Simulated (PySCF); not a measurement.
**C$_{6}$H$_{7}$NS: spin–spin coupling calculation**

C$_{6}$H$_{7}$NS, computed with PBE0/6-31G indirect spin-spin coupling, non-relativistic, gas phase (PySCF 2.14.0).

The geometry comes from this level: GFN2-xTB. It belongs to a series of runs on one base structure; here: PBE0/6-31G; grid level 3.

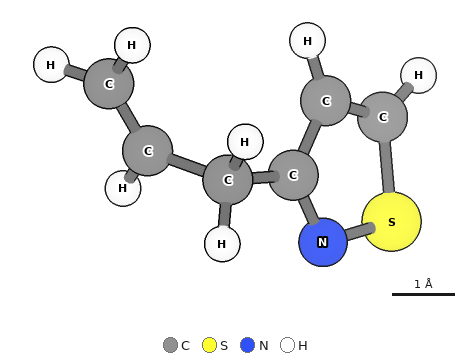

Fig. 1: The input geometry (ball-and-stick view, seen at a tilt). Bond lengths as drawn: C–C 1.32 to 1.50 Å, C–H 1.07 to 1.09 Å, C–N 1.31 Å, C–S 1.72 Å and N–S 1.63 Å.

Input file:
```
{"job": {"kind": "j", "xc": "PBE0", "basis": "6-31G", "grid": 3}, "charge": 0, "multiplicity": 1}
C     -2.413374     0.498825    -0.627924
C     -1.591429    -0.462881    -0.253975
C     -0.692301    -0.389147     0.944992
C      0.736151    -0.382430     0.497978
C      1.356541     0.695231    -0.182741
C      2.647526     0.381251    -0.478434
S      2.996839    -1.197860     0.094204
N      1.498810    -1.426672     0.696319
H     -2.505728     1.416881    -0.069782
H     -3.036879     0.409143    -1.501264
H     -1.509443    -1.374956    -0.830122
H     -0.849195    -1.261513     1.582081
H     -0.901320     0.519197     1.514164
H      0.867199     1.619778    -0.425555
H      3.392188     0.963144    -0.981855
```

The first line tells a small driver script what to run in PySCF; the rest is the geometry in Å.

Run on 1 CPU thread, shared host.

Launched with:
```bash
OMP_NUM_THREADS=1 python <driver script> task.json out
```

What the program printed:
```
coarse grid: 13544 points
cycle   1  E = -685.1587543206  dE =  1.542e+00  |g| = 3.753e-01  |ddm| = 4.203e+00
cycle   2  E = -685.1443475571  dE =  1.441e-02  |g| = 4.566e-01  |ddm| = 1.281e+00
cycle   3  E = -685.1971704562  dE = -5.282e-02  |g| = 1.204e-01  |ddm| = 6.794e-01
cycle   4  E = -685.2004897866  dE = -3.319e-03  |g| = 3.961e-02  |ddm| = 1.716e-01
cycle   5  E = -685.2008632308  dE = -3.734e-04  |g| = 1.489e-02  |ddm| = 8.873e-02
cycle   6  E = -685.2009299326  dE = -6.670e-05  |g| = 3.115e-03  |ddm| = 2.457e-02
cycle   7  E = -685.2009319415  dE = -2.009e-06  |g| = 1.416e-03  |ddm| = 5.066e-03
final grid: 186152 points
cycle   8  E = -685.1210744198  dE = -1.577e-05  |g| = 9.221e-03  |ddm| = 3.077e-02
cycle   9  E = -685.1210564004  dE =  1.802e-05  |g| = 1.213e-02  |ddm| = 2.785e-02
cycle  10  E = -685.1210983584  dE = -4.196e-05  |g| = 1.047e-03  |ddm| = 1.772e-02
cycle  11  E = -685.1210986776  dE = -3.192e-07  |g| = 2.496e-04  |ddm| = 1.639e-03
cycle  12  E = -685.1210986919  dE = -1.428e-08  |g| = 1.068e-04  |ddm| = 3.870e-04
cycle  13  E = -685.1210986949  dE = -3.039e-09  |g| = 2.598e-05  |ddm| = 1.521e-04
cycle  14  E = -685.1210986951  dE = -1.653e-10  |g| = 9.703e-06  |ddm| = 3.824e-05
```

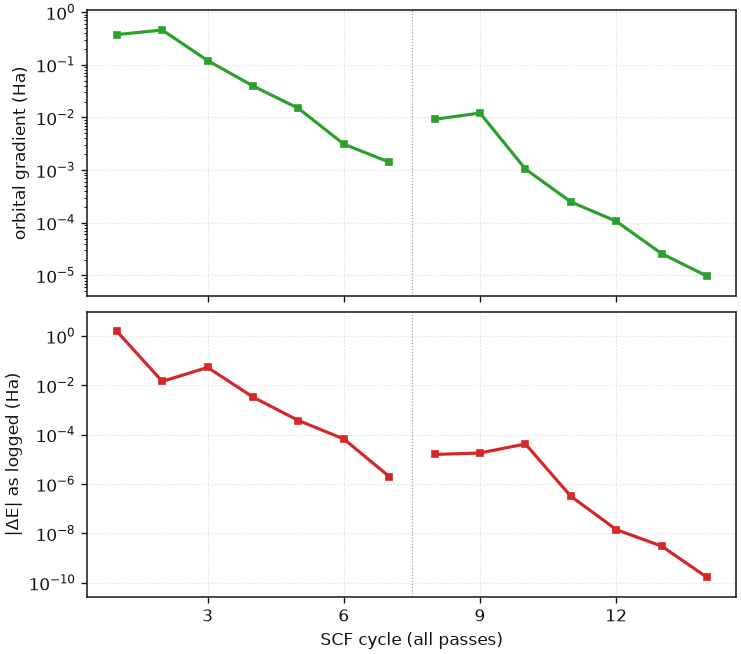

Fig. 2: Convergence of the self-consistent field: orbital gradient and size of the energy change against the SCF cycle. The dotted line marks the change from a coarse to the final integration grid. The first 7 cycles use a coarse grid, the final grid takes over at cycle 8, and the field converges after 14 cycles in all.

```
converged SCF energy = -685.1210986951

Indirect spin-spin couplings (Hz)
  i      j    bonds     total        FC       PSO       DSO        SD
  0 C    1 C    1     85.156    93.350    -8.354     0.160         -
  0 C    2 C    2     -2.688    -2.348    -0.308    -0.033         -
  0 C    3 C    3      6.141     6.092     0.063    -0.014         -
  0 C    7 N    4     -0.382    -0.416    -0.000     0.020     0.013
  0 C    8 H    1    162.000   160.915     0.346     0.739         -
  0 C    9 H    1    164.038   162.988     0.359     0.692         -
  0 C   10 H    2     -5.476    -3.620    -1.345    -0.511         -
  0 C   11 H    3      9.785    10.101     0.076    -0.392         -
  0 C   12 H    3      6.166     6.430    -0.313     0.048         -
  0 C   13 H    5      0.163     0.038    -0.038     0.163         -
  1 C    2 C    1     51.143    51.847    -0.943     0.239         -
  1 C    3 C    2     -8.669    -8.585    -0.174     0.090         -
  1 C    4 C    3      1.371     1.327     0.006     0.038         -
  1 C    5 C    4     -1.161    -1.154     0.021    -0.029         -
  1 C    7 N    3     -1.425    -1.369    -0.009    -0.000    -0.047
  1 C    8 H    2     -8.732    -6.649    -1.605    -0.478         -
  1 C    9 H    2     -7.438    -5.437    -1.495    -0.505         -
  1 C   10 H    1    165.224   164.170     0.066     0.988         -
  1 C   11 H    2    -11.515   -11.495     0.031    -0.051         -
  1 C   12 H    2     -6.889    -6.626    -0.184    -0.079         -
  1 C   13 H    4     -0.264    -0.410     0.009     0.137         -
  1 C   14 H    5      0.285     0.388     0.087    -0.190         -
  2 C    3 C    1     60.865    61.457    -0.904     0.312         -
  2 C    4 C    2      4.994     5.120    -0.145     0.019         -
  2 C    5 C    3      2.372     2.378     0.059    -0.065         -
  2 C    6 S    3      1.755     2.055    -0.278    -0.022         -
  2 C    7 N    2     -8.499    -8.622     0.153    -0.011    -0.018
  2 C    8 H    3      8.073     8.187    -0.160     0.047         -
  2 C    9 H    3     11.446    11.812     0.077    -0.443         -
  2 C   10 H    2      2.489     2.612     0.019    -0.143         -
  2 C   11 H    1    158.229   156.375     0.807     1.047         -
  2 C   12 H    1    152.442   150.476     0.892     1.074         -
  2 C   13 H    3      0.881     0.845    -0.023     0.059         -
  2 C   14 H    4     -0.510    -0.302     0.125    -0.333         -
  3 C    4 C    1     67.188    71.242    -4.387     0.334         -
  3 C    5 C    2      0.207     0.520    -0.364     0.050         -
  3 C    6 S    2     -3.319    -2.658    -0.661    -0.001         -
  3 C    7 N    1     -1.511    -6.039     5.860    -0.142    -1.191
  3 C    8 H    4     -2.397    -2.370    -0.008    -0.018         -
  3 C    9 H    4     -2.441    -2.338     0.077    -0.179         -
  3 C   10 H    3      2.743     2.576    -0.031     0.198         -
  3 C   11 H    2    -10.511   -10.486    -0.155     0.130         -
  3 C   12 H    2     -7.028    -7.103    -0.076     0.151         -
  3 C   13 H    2      2.150     3.032    -0.742    -0.140         -
  3 C   14 H    3      9.429     9.992    -0.091    -0.472         -
  4 C    5 C    1     80.979    87.183    -6.478     0.274         -
  4 C    6 S    2      2.645     2.955    -0.308    -0.003         -
  4 C    7 N    2      5.112     4.331     0.264    -0.005     0.521
  4 C   11 H    3      4.414     4.621     0.172    -0.378         -
  4 C   12 H    3      2.274     2.282    -0.128     0.120         -
  4 C   13 H    1    171.250   169.842     0.290     1.118         -
  4 C   14 H    2     -1.972    -0.647    -0.920    -0.405         -
  5 C    6 S    1    -18.621   -12.365    -6.307     0.051         -
  5 C    7 N    2     -4.464    -5.560     2.009    -0.002    -0.911
  5 C   12 H    4     -1.573    -1.426     0.072    -0.219         -
  5 C   13 H    2      2.680     3.984    -0.964    -0.340         -
  5 C   14 H    1    184.358   183.400    -0.108     1.066         -
  6 S    7 N    1     23.600    19.418     4.354    -0.023    -0.148
  6 S   11 H    4     -0.428    -0.334    -0.019    -0.075         -
  6 S   12 H    4      0.156     0.258    -0.014    -0.088         -
  6 S   13 H    3      2.395     2.551    -0.009    -0.146         -
  6 S   14 H    2      5.911     7.213    -1.225    -0.077         -
  7 N    9 H    5     -0.281    -0.333    -0.017     0.075    -0.006
  7 N   11 H    3     -2.088    -2.132     0.144    -0.124     0.024
  7 N   12 H    3     -3.585    -3.780     0.069     0.112     0.015
  7 N   13 H    3     -1.146    -1.489     0.101     0.208     0.035
  7 N   14 H    3      2.937     2.243     0.406     0.237     0.050
  8 H    9 H    2     -7.075    -5.215     1.444    -3.303         -
  8 H   10 H    3     16.579    19.198     0.569    -3.188         -
  8 H   11 H    4     -4.111    -3.344     0.406    -1.173         -
  8 H   13 H    6      0.650     0.059    -0.392     0.983         -
  8 H   14 H    7     -0.311     0.005     0.180    -0.496         -
  9 H   10 H    3     11.931    12.755    -0.232    -0.591         -
  9 H   11 H    4     -3.895    -2.870     0.552    -1.576         -
  9 H   12 H    4     -1.520    -0.413     0.480    -1.587         -
  9 H   14 H    7     -0.345     0.022     0.202    -0.569         -
 10 H   11 H    3      5.237     5.310     0.129    -0.201         -
 10 H   12 H    3      9.579    11.234     1.033    -2.687         -
 10 H   13 H    5     -0.296     0.022     0.254    -0.572         -
 10 H   14 H    6     -0.533    -0.030     0.264    -0.768         -
 11 H   12 H    2    -18.831   -17.828     0.894    -1.897         -
 11 H   13 H    4     -0.954    -0.080     0.694    -1.568         -
 11 H   14 H    5     -0.159     0.792     0.495    -1.446         -
 13 H   14 H    3      5.518     6.265     0.100    -0.847         -
```

Key numbers:

```csv
quantity,value
outcome,converged
total energy,−685.121099 hartree
HOMO,−7.25 eV
LUMO,−0.64 eV
dipole moment,2.63 D
wall time,16 s
peak memory,0.59 GiB
```

Settings chosen away from the usual ones: PBE0/6-31G; grid level 3.

Hardware: one thread of Arm Neoverse V2. The machine was shared with other jobs.
